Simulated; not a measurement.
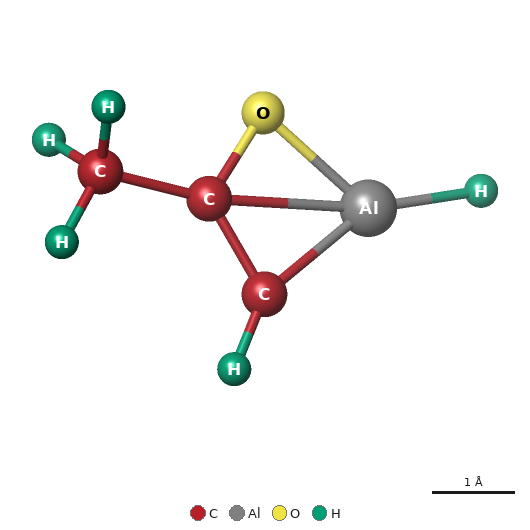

The structure as it stands in the input.

Input file:

```yaml
crystal:
  periodic: [false, false, false]
  atoms:
    - {symbol: C, position_ang: [-1.406165, -0.625989, 0.184512]}
    - {symbol: C, position_ang: [-0.068216, -0.021638, -0.029701]}
    - {symbol: C, position_ang: [1.012327, 0.045339, 0.790179]}
    - {symbol: Al, position_ang: [1.741145, 0.952032, -0.688702]}
    - {symbol: O, position_ang: [0.108581, 0.570296, -1.265808]}
    - {symbol: H, position_ang: [-2.176367, 0.141067, 0.066523]}
    - {symbol: H, position_ang: [-1.487018, -1.077135, 1.172303]}
    - {symbol: H, position_ang: [-1.591661, -1.383360, -0.581952]}
    - {symbol: H, position_ang: [1.044929, -0.364753, 1.786483]}
    - {symbol: H, position_ang: [2.905544, 1.713041, -1.430737]}
basis:
  gaussian: {orbitals: "6-31G*"}
hamiltonian: {xc: {name: revPBE}}
md: {timestep: 1 fs, n_steps: 50, ensemble: nve, temperature: 700, initial_velocities: maxwell_boltzmann, seed: 363}
```

It was started with:

```sh
dft run in.yaml --threads 2 --pin off --events-out ev --progress --plain --max-ram 4352MiB
```

What the program printed (its end):

```
mean field -11832.07972454 eV, -434.8209098051 hartree, gradient 2.0e-5 eV, S^2 0.000000; 1 other end points of the search recorded, 0 dependent functions left out
the calculation of the forces begins
reference -11832.07977524 eV, -434.8209116685 hartree; 22, 22 occupied and 67, 67 virtual orbitals, 1052 factors
md step    50: t =    50.00 fs  T =   195.8 K  F+E_penalty+E_count = -11832.07972454 eV  E_kin = 0.202440 eV  conserved = -11831.87728416 eV  (30 SCF iters)
Total energy: -11832.07977524 eV, -434.8209116685 hartree
Atom 0 at    -1.404130    -0.816921     0.129948 Å, force    -0.232512     0.293575    -1.391882 eV/Å
Atom 1 at    -0.164504     0.058339     0.035906 Å, force     1.836074     0.905383    -0.771957 eV/Å
Atom 2 at     0.978146     0.175822     0.877261 Å, force    -1.302812     1.353332    -4.452158 eV/Å
Atom 3 at     1.869962     0.866959    -0.754157 Å, force    -3.614246    -0.641038     1.919511 eV/Å
Atom 4 at    -0.031255     0.779181    -1.204496 Å, force     1.125215    -0.838555     1.015283 eV/Å
Atom 5 at    -2.325256    -0.309171    -0.319788 Å, force     0.927408    -0.381727     0.702408 eV/Å
Atom 6 at    -1.555502    -1.158840     1.144584 Å, force    -0.338453    -0.055454     0.662336 eV/Å
Atom 7 at    -1.248494    -1.741460    -0.498058 Å, force     0.013289     0.567997     0.273395 eV/Å
Atom 8 at     1.006452    -0.278853     1.784553 Å, force     0.357564    -1.525914     2.967586 eV/Å
Atom 9 at     3.119990     1.246244    -1.488970 Å, force     1.228473     0.322400    -0.924522 eV/Å
Dipole moment:     0.236540    -0.186176    -0.011532 e Å
```

Self-consistency was reached.

Time and hardware: the calculation behind this (10 atoms in its input) took 64 s (wall time) on 2 threads of AMD EPYC 7B13. The host was shared with other jobs. The program was a development build.
